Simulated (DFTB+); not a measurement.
## Run report: Ge$_{2}$N$_{2}$H$_{8}$O, geometry relaxation (part 1 of 3)

The run: geometry relaxation of Ge$_{2}$N$_{2}$H$_{8}$O. Method and program: GFN1-xTB, R-SCC, dispersion built in (DFTB+ 25.1).

The geometry: force field.

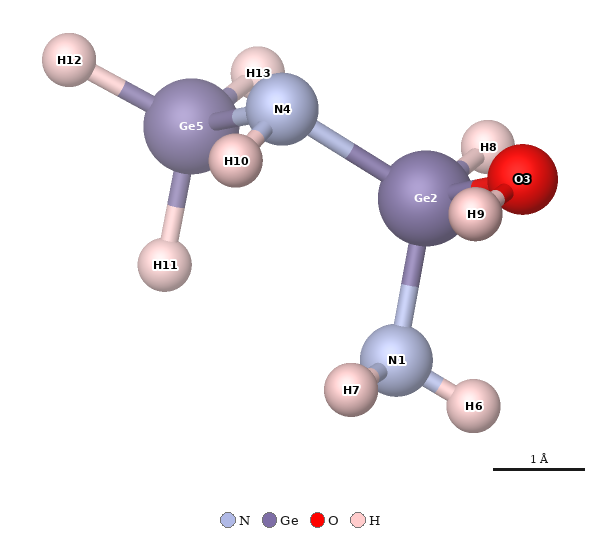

Fig. 1: The input geometry (ball-and-stick view, seen at a tilt; atoms are numbered from 1 in the order of the input). Sticks mark near contacts. Bond lengths as drawn: Ge–H 1.53 to 1.59 Å, Ge–N 1.83 to 1.92 Å, Ge–O 1.76 Å, H–N 1.00 to 1.05 Å and H–O 1.05 Å.

### The input (dftb_in.hsd)
```
# GFN1-XTB geometry optimisation
Geometry = GenFormat {
  13 C
  N Ge O H
     1  1     -0.970300     -0.753000      1.369100
     2  2      0.289300     -1.006500      0.064000
     3  3      1.593500     -1.957500      0.764900
     4  1      1.032600      0.640900     -0.545500
     5  2     -0.445100      1.506400     -1.409600
     6  4     -1.292000     -1.629700      1.726400
     7  4     -0.530700     -0.194000      2.145900
     8  4     -0.281000     -1.772600     -1.129100
     9  4      1.968100     -1.381500      1.564000
    10  4      1.202900      1.192800      0.328400
    11  4     -1.620400      1.729200     -0.368900
    12  4      0.066200      2.898200     -1.887900
    13  4     -0.992700      0.692600     -2.606900
}

Driver = GeometryOptimisation {
  Optimiser = Rational {}
  MaxSteps = 200
  Convergence = {
    GradElem = 0.003
  }
  AppendGeometries = Yes
}

Hamiltonian = xTB {
  Method = "GFN1-xTB"
  SCCTolerance = 1e-08
}

Analysis = {
  PrintForces = Yes
}

Options = {
  WriteResultsTag = Yes
}

InputVersion = 25.1
```

Command:
```bash
dftb+ > run.log
```

### Output
```
|  DFTB+ development version (commit: a23bfb2)

Reading input file 'dftb_in.hsd'
Parser version: 14

--------------------------------------------------------------------------------

Processed input in HSD format written to 'dftb_pin.hsd'

Starting initialization...
--------------------------------------------------------------------------------
OpenMP threads:              1
Chosen random seed:          572812167
Current stacksize:           unlimited
Mode:                        Geometry optimisation relaxation
Self consistent charges:     Yes
SCC-tolerance:                 0.100000E-07
Max. scc iterations:                    100
Shell resolved Hubbard:      Yes
Spin polarisation:           No
Nr. of up electrons:            16.000000
Nr. of down electrons:          16.000000
Periodic boundaries:         No
Electronic solver:           Relatively robust
Mixer:                       Broyden mixer
Mixing parameter:                  0.200000
Nr. of chrg. vec. in memory:            100
Max. SCC-cycles:                        100
Max. nr. of geometry steps:             200
tblite library version:      0.3.0
-> parametrization:          GFN1-xTB
-> repulsion:                Yes
-> dispersion:               Yes
-> halogen bonding:          Yes
-> electrostatics:           Yes
   -> isotropic:             Yes
   -> anisotropic:           No
   -> third-order:           Yes
Electronic temperature:              0.950045E-03 H      0.258520E-01 eV
Initial charges:             Set automatically (system chrg:   0.000E+00)
Included shells:             N:  s, p
                            Ge:  s, p, d
                             O:  s, p
                             H:  s, s2
Extra options:
                             Mulliken analysis
                             Force calculation
Force type                   original

--------------------------------------------------------------------------------

***  Geometry step: 0

 iSCC Total electronic   Diff electronic      SCC error
    1   -0.17750463E+02    0.00000000E+00    0.16769479E+01
    2   -0.18727546E+02   -0.17750463E+02    0.90504374E+00
    3   -0.18781883E+02   -0.97708300E+00    0.50883529E+00
    4   -0.18791520E+02   -0.54337586E-01    0.36226991E+00
    5   -0.18808573E+02   -0.96361320E-02    0.17710512E+00
    6   -0.18819935E+02   -0.17053172E-01    0.78141403E-01
    7   -0.18826173E+02   -0.11362677E-01    0.33732230E-01
    8   -0.18826716E+02   -0.62372492E-02    0.18011703E-01
    9   -0.18826662E+02   -0.54377436E-03    0.14943249E-01
   10   -0.18826841E+02    0.54230904E-04    0.41497402E-02
   11   -0.18826851E+02   -0.17831092E-03    0.15206847E-02
   12   -0.18826852E+02   -0.10803661E-04    0.94733176E-03
   13   -0.18826853E+02   -0.11217046E-05    0.53213320E-03
   14   -0.18826853E+02   -0.37937935E-06    0.21295589E-03
   15   -0.18826853E+02   -0.15343966E-06    0.36147179E-04
   16   -0.18826853E+02   -0.26285853E-07    0.45347275E-05
   17   -0.18826853E+02   -0.98192388E-09    0.43085506E-05
   18   -0.18826853E+02   -0.76028073E-12    0.15760137E-06
   19   -0.18826853E+02   -0.13116619E-10    0.10244561E-06
   20   -0.18826853E+02   -0.17763568E-13    0.10469648E-06
   21   -0.18826853E+02    0.71054274E-14    0.24977220E-08

Total Energy:                      -18.7377050521 H         -509.8789 eV
Extrapolated to 0K:                -18.7377050521 H         -509.8789 eV
Total Mermin free energy:          -18.7377050521 H         -509.8789 eV
Force related energy:              -18.7377050521 H         -509.8789 eV

total energy  -1.8737705E+01 H       energy change -1.8737705E+01 H
gradient norm  1.1999263E-01 H/a0    max. gradient  5.2916543E-02 H/a0
step length    0.0000000E+00 a0      max. step      0.0000000E+00 a0

--------------------------------------------------------------------------------

***  Geometry step: 1

 iSCC Total electronic   Diff electronic      SCC error
    1   -0.18849399E+02    0.00000000E+00    0.42537332E-01
    2   -0.18849572E+02   -0.22546176E-01    0.25401658E-01
    3   -0.18849600E+02   -0.17302386E-03    0.79737771E-02
    4   -0.18849602E+02   -0.27696708E-04    0.51841034E-02
    5   -0.18849603E+02   -0.18175756E-05    0.27739854E-02
    6   -0.18849604E+02   -0.13709686E-05    0.73302279E-03
    7   -0.18849605E+02   -0.13254098E-05    0.19465292E-03
    8   -0.18849605E+02   -0.74929812E-07    0.71738183E-04
    9   -0.18849605E+02   -0.63293264E-08    0.28126545E-04
   10   -0.18849605E+02   -0.74673778E-09    0.11861172E-04
   11   -0.18849605E+02   -0.58356875E-10    0.69509715E-06
   12   -0.18849605E+02   -0.82351903E-11    0.14784526E-06
   13   -0.18849605E+02   -0.71054274E-13    0.56937755E-07
   14   -0.18849605E+02   -0.71054274E-14    0.15807292E-07
   15   -0.18849605E+02    0.35527137E-14    0.16073585E-08

Total Energy:                      -18.7479875873 H         -510.1587 eV
Extrapolated to 0K:                -18.7479875873 H         -510.1587 eV
Total Mermin free energy:          -18.7479875873 H         -510.1587 eV
Force related energy:              -18.7479875873 H         -510.1587 eV

total energy  -1.8747988E+01 H       energy change -1.0282535E-02 H
gradient norm  5.5714167E-02 H/a0    max. gradient  1.7922791E-02 H/a0
step length    1.1831298E-01 a0      max. step      5.2175820E-02 a0

--------------------------------------------------------------------------------

***  Geometry step: 2

 iSCC Total electronic   Diff electronic      SCC error
    1   -0.18868759E+02    0.00000000E+00    0.33541308E-01
    2   -0.18868928E+02   -0.19154965E-01    0.19707541E-01
    3   -0.18868944E+02   -0.16859411E-03    0.80319264E-02
    4   -0.18868944E+02   -0.16258139E-04    0.38788827E-02
    5   -0.18868945E+02    0.25841565E-07    0.18811132E-02
    6   -0.18868946E+02   -0.70575677E-06    0.66824085E-03
    7   -0.18868946E+02   -0.92775011E-06    0.27251534E-03
    8   -0.18868946E+02   -0.45781171E-07    0.77806095E-04
    9   -0.18868946E+02   -0.62050809E-08    0.23596687E-04
   10   -0.18868946E+02   -0.53422866E-09    0.76559305E-05
   11   -0.18868946E+02   -0.93841379E-10    0.63709848E-06
   12   -0.18868946E+02   -0.75637274E-11    0.15067720E-06
   13   -0.18868946E+02   -0.31974423E-13    0.34804350E-07
   14   -0.18868946E+02    0.00000000E+00    0.93281191E-08

Total Energy:                      -18.7509880423 H         -510.2403 eV
Extrapolated to 0K:                -18.7509880423 H         -510.2403 eV
Total Mermin free energy:          -18.7509880423 H         -510.2403 eV
Force related energy:              -18.7509880423 H         -510.2403 eV

total energy  -1.8750988E+01 H       energy change -3.0004550E-03 H
gradient norm  4.7464129E-02 H/a0    max. gradient  1.9926543E-02 H/a0
step length    1.0679416E-01 a0      max. step      3.6577802E-02 a0

--------------------------------------------------------------------------------

***  Geometry step: 3

 iSCC Total electronic   Diff electronic      SCC error
    1   -0.18871747E+02    0.00000000E+00    0.79220192E-02
    2   -0.18871778E+02   -0.28007145E-02    0.70130076E-02
    3   -0.18871779E+02   -0.31164619E-04    0.46657964E-02
    4   -0.18871779E+02   -0.11504217E-05    0.10573220E-02
    5   -0.18871779E+02   -0.14359174E-06    0.75158006E-03
    6   -0.18871779E+02   -0.25646099E-06    0.24047309E-03
    7   -0.18871779E+02   -0.55162083E-07    0.79982994E-04
    8   -0.18871779E+02   -0.26485303E-08    0.16038635E-04
    9   -0.18871779E+02   -0.93222141E-09    0.62383324E-05
   10   -0.18871779E+02   -0.39005243E-10    0.13325648E-05
   11   -0.18871779E+02   -0.99014130E-11    0.16769957E-06
   12   -0.18871779E+02   -0.97699626E-12    0.27236815E-07
   13   -0.18871779E+02   -0.35527137E-14    0.94005964E-08

Total Energy:                      -18.7526250717 H         -510.2849 eV
Extrapolated to 0K:                -18.7526250717 H         -510.2849 eV
Total Mermin free energy:          -18.7526250717 H         -510.2849 eV
Force related energy:              -18.7526250717 H         -510.2849 eV

total energy  -1.8752625E+01 H       energy change -1.6370293E-03 H
gradient norm  3.4804110E-02 H/a0    max. gradient  1.3931127E-02 H/a0
step length    4.8785471E-02 a0      max. step      2.2118500E-02 a0

--------------------------------------------------------------------------------

***  Geometry step: 4

 iSCC Total electronic   Diff electronic      SCC error
    1   -0.18881610E+02    0.00000000E+00    0.28785101E-01
    2   -0.18881998E+02   -0.98300261E-02    0.24842720E-01
    3   -0.18882012E+02   -0.38891058E-03    0.17004622E-01
    4   -0.18882013E+02   -0.13324139E-04    0.37282113E-02
    5   -0.18882017E+02   -0.12328350E-05    0.27517937E-02
    6   -0.18882017E+02   -0.39338739E-05    0.78128255E-03
    7   -0.18882017E+02   -0.54685694E-06    0.25612477E-03
    8   -0.18882018E+02   -0.35101547E-07    0.93587917E-04
    9   -0.18882018E+02   -0.89409475E-08    0.16322165E-04
   10   -0.18882018E+02   -0.70045658E-09    0.46059380E-05
   11   -0.18882018E+02   -0.10908252E-09    0.80389296E-06
   12   -0.18882018E+02   -0.90949470E-11    0.19786091E-06
   13   -0.18882018E+02   -0.49737992E-13    0.34730044E-07
   14   -0.18882018E+02    0.35527137E-14    0.10989000E-07
   15   -0.18882018E+02   -0.71054274E-14    0.35280883E-08

Total Energy:                      -18.7551328664 H         -510.3531 eV
Extrapolated to 0K:                -18.7551328664 H         -510.3531 eV
Total Mermin free energy:          -18.7551328664 H         -510.3531 eV
Force related energy:              -18.7551328664 H         -510.3531 eV

total energy  -1.8755133E+01 H       energy change -2.5077947E-03 H
gradient norm  1.7193424E-02 H/a0    max. gradient  8.9437559E-03 H/a0
step length    1.7816062E-01 a0      max. step      8.6794927E-02 a0

--------------------------------------------------------------------------------

***  Geometry step: 5

 iSCC Total electronic   Diff electronic      SCC error
    1   -0.18881198E+02    0.00000000E+00    0.24668535E-02
    2   -0.18881200E+02    0.81958443E-03    0.17540365E-02
    3   -0.18881201E+02   -0.22296474E-05    0.69110750E-03
    4   -0.18881201E+02   -0.37521064E-06    0.25209361E-03
    5   -0.18881201E+02   -0.30576725E-06    0.13009276E-03
    6   -0.18881201E+02   -0.96710835E-08    0.88612348E-04
    7   -0.18881201E+02   -0.15975772E-08    0.22890965E-04
    8   -0.18881201E+02   -0.55234750E-09    0.26002526E-05
    9   -0.18881201E+02   -0.79737106E-10    0.93867906E-06
   10   -0.18881201E+02   -0.21174174E-11    0.26016969E-06
   11   -0.18881201E+02   -0.71054274E-13    0.54058221E-07
   12   -0.18881201E+02    0.00000000E+00    0.57080716E-08

Total Energy:                      -18.7553758091 H         -510.3597 eV
Extrapolated to 0K:                -18.7553758091 H         -510.3597 eV
Total Mermin free energy:          -18.7553758091 H         -510.3597 eV
Force related energy:              -18.7553758091 H         -510.3597 eV

total energy  -1.8755376E+01 H       energy change -2.4294266E-04 H
gradient norm  1.3064023E-02 H/a0    max. gradient  5.7702164E-03 H/a0
step length    1.7235049E-02 a0      max. step      8.9510166E-03 a0

--------------------------------------------------------------------------------

***  Geometry step: 6

 iSCC Total electronic   Diff electronic      SCC error
    1   -0.18882205E+02    0.00000000E+00    0.55012319E-02
    2   -0.18882220E+02   -0.10045607E-02    0.37684213E-02
    3   -0.18882223E+02   -0.14599770E-04    0.19485707E-02
    4   -0.18882224E+02   -0.26453118E-05    0.10334912E-02
    5   -0.18882224E+02   -0.17352002E-05    0.62476419E-03
    6   -0.18882224E+02   -0.13276381E-07    0.16487636E-03
    7   -0.18882224E+02   -0.35222300E-07    0.48436068E-04
    8   -0.18882224E+02   -0.29867344E-08    0.15466164E-04
    9   -0.18882224E+02   -0.43788617E-09    0.62389421E-05
   10   -0.18882224E+02   -0.82103213E-11    0.81744175E-06
   11   -0.18882224E+02   -0.82422957E-12    0.18033893E-06
   12   -0.18882224E+02   -0.20605739E-12    0.15650677E-07
   13   -0.18882224E+02    0.00000000E+00    0.83578301E-08

Total Energy:                      -18.7558116736 H         -510.3716 eV
Extrapolated to 0K:                -18.7558116736 H         -510.3716 eV
Total Mermin free energy:          -18.7558116736 H         -510.3716 eV
Force related energy:              -18.7558116736 H         -510.3716 eV

total energy  -1.8755812E+01 H       energy change -4.3586457E-04 H
gradient norm  1.1918275E-02 H/a0    max. gradient  3.9466322E-03 H/a0
step length    5.9389407E-02 a0      max. step      2.3498133E-02 a0

--------------------------------------------------------------------------------

***  Geometry step: 7

 iSCC Total electronic   Diff electronic      SCC error
    1   -0.18883497E+02    0.00000000E+00    0.19743452E-02
    2   -0.18883499E+02   -0.12727382E-02    0.13532043E-02
    3   -0.18883500E+02   -0.21763885E-05    0.98194254E-03
    4   -0.18883500E+02   -0.36201938E-06    0.49508638E-03
    5   -0.18883500E+02   -0.20656320E-06    0.18464322E-03
    6   -0.18883500E+02   -0.43704240E-08    0.53358985E-04
    7   -0.18883500E+02   -0.67592296E-08    0.14671616E-04
    8   -0.18883500E+02   -0.44171600E-09    0.67523638E-05
    9   -0.18883500E+02   -0.35505821E-10    0.15329805E-05
   10   -0.18883500E+02   -0.99831254E-12    0.27895489E-06
   11   -0.18883500E+02   -0.15631940E-12    0.62622926E-07
   12   -0.18883500E+02   -0.24868996E-13    0.72309110E-08

Total Energy:                      -18.7560212390 H         -510.3773 eV
Extrapolated to 0K:                -18.7560212390 H         -510.3773 eV
Total Mermin free energy:          -18.7560212390 H         -510.3773 eV
Force related energy:              -18.7560212390 H         -510.3773 eV

total energy  -1.8756021E+01 H       energy change -2.0956542E-04 H
gradient norm  1.3540553E-02 H/a0    max. gradient  5.9583278E-03 H/a0
step length    3.7795159E-02 a0      max. step      1.3384684E-02 a0

--------------------------------------------------------------------------------

***  Geometry step: 8

 iSCC Total electronic   Diff electronic      SCC error
    1   -0.18886342E+02    0.00000000E+00    0.41271179E-02
    2   -0.18886351E+02   -0.28416146E-02    0.28061541E-02
    3   -0.18886352E+02   -0.90630866E-05    0.20612747E-02
    4   -0.18886353E+02   -0.15847796E-05    0.11127651E-02
    5   -0.18886353E+02   -0.65370769E-06    0.18639604E-03
    6   -0.18886353E+02   -0.49898578E-07    0.76202929E-04
    7   -0.18886353E+02   -0.11782866E-07    0.35489763E-04
    8   -0.18886353E+02   -0.11217800E-08    0.12809967E-04
    9   -0.18886353E+02   -0.15701929E-09    0.60304788E-05
   10   -0.18886353E+02   -0.41673331E-11    0.87728242E-06
   11   -0.18886353E+02   -0.75317530E-12    0.77054034E-07
   12   -0.18886353E+02   -0.25934810E-12    0.14053833E-07
   13   -0.18886353E+02    0.35527137E-14    0.38057671E-08

Total Energy:                      -18.7565880064 H         -510.3927 eV
Extrapolated to 0K:                -18.7565880064 H         -510.3927 eV
Total Mermin free energy:          -18.7565880064 H         -510.3927 eV
Force related energy:              -18.7565880064 H         -510.3927 eV

total energy  -1.8756588E+01 H       energy change -5.6676737E-04 H
gradient norm  1.7884746E-02 H/a0    max. gradient  8.6868701E-03 H/a0
step length    1.1470489E-01 a0      max. step      4.2132263E-02 a0

--------------------------------------------------------------------------------

***  Geometry step: 9

 iSCC Total electronic   Diff electronic      SCC error
    1   -0.18887951E+02    0.00000000E+00    0.48466353E-02
    2   -0.18887959E+02   -0.15976556E-02    0.33614299E-02
    3   -0.18887960E+02   -0.81724058E-05    0.17438341E-02
    4   -0.18887961E+02   -0.12191323E-05    0.85609178E-03
    5   -0.18887961E+02   -0.58144245E-06    0.35390048E-03
    6   -0.18887961E+02   -0.45372321E-07    0.19905237E-03
    7   -0.18887961E+02   -0.77546005E-08    0.25179457E-04
    8   -0.18887961E+02   -0.46542112E-08    0.89690602E-05
    9   -0.18887961E+02   -0.15470292E-09    0.47143937E-05
   10   -0.18887961E+02   -0.27959857E-11    0.77711585E-06
   11   -0.18887961E+02   -0.80646601E-12    0.67309000E-07
   12   -0.18887961E+02   -0.15276669E-12    0.12250839E-07
   13   -0.18887961E+02   -0.35527137E-14    0.84217699E-08

Total Energy:                      -18.7572569678 H         -510.4109 eV
Extrapolated to 0K:                -18.7572569678 H         -510.4109 eV
Total Mermin free energy:          -18.7572569678 H         -510.4109 eV
Force related energy:              -18.7572569678 H         -510.4109 eV

total energy  -1.8757257E+01 H       energy change -6.6896135E-04 H
gradient norm  1.9063772E-02 H/a0    max. gradient  8.4945294E-03 H/a0
step length    1.5453133E-01 a0      max. step      5.7177944E-02 a0

--------------------------------------------------------------------------------

***  Geometry step: 10
```

The DFTB+ run behind this (13 atoms in its input) needed 0.58 s on one thread of Intel Xeon Platinum 8488C (Sapphire Rapids). The host was shared, so the time is rough.
